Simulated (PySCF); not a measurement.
# FH6NSi2: the cost of one run

Programs: PySCF 2.14.0, with density-fitted response routines of our own. Each step states its level of theory. These are calculated values for one molecule in the gas phase, unless marked as measured. Atoms are numbered from 0 throughout.

## (1) The molecule as given

10 atoms, charge 0, multiplicity 1; geometry from: GFN2-xTB. The atoms were then displaced at random by about 0.01 Å, so the start is not that level's minimum.

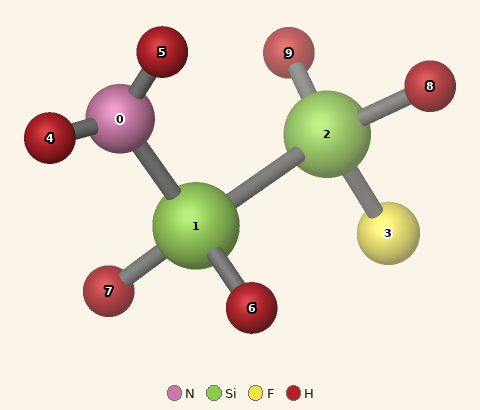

As it starts; nitrogen pink, silicon green, fluorine yellow, hydrogen red, atoms numbered; sticks join atoms by distance.

## (2) Relaxing the molecule at PBE0-D3(BJ)/def2-SVP

The job: settings as JSON, then the geometry in Å.

```
{"job": {"xc": "PBE0", "basis": "def2-SVP", "d3": "d3bj", "grid": 1, "shake": 0.01, "kind": "geom"}, "charge": 0, "multiplicity": 1}
N     -1.657930     0.058220    -0.567500
Si    -0.505480    -0.451560     0.570320
Si     1.500270     0.273550    -0.250880
F      2.689320    -0.420920     0.670550
H     -2.631970    -0.236610    -0.474140
H     -1.682180     1.045940    -0.886290
H     -0.737280     0.018230     1.955360
H     -0.673560    -1.896800     0.603850
H      1.827340     1.703730    -0.060650
H      1.921910    -0.114720    -1.581690
```

The run is started by

```console
OMP_NUM_THREADS=1 python probes_run.py task.json out
```

This one command runs all jobs of the session in turn.

Q: Estimate the wall time and peak memory of this first job on 1 thread of Arm Neoverse V1, shared host.

About 36 s, with a peak of 0.39 GiB.
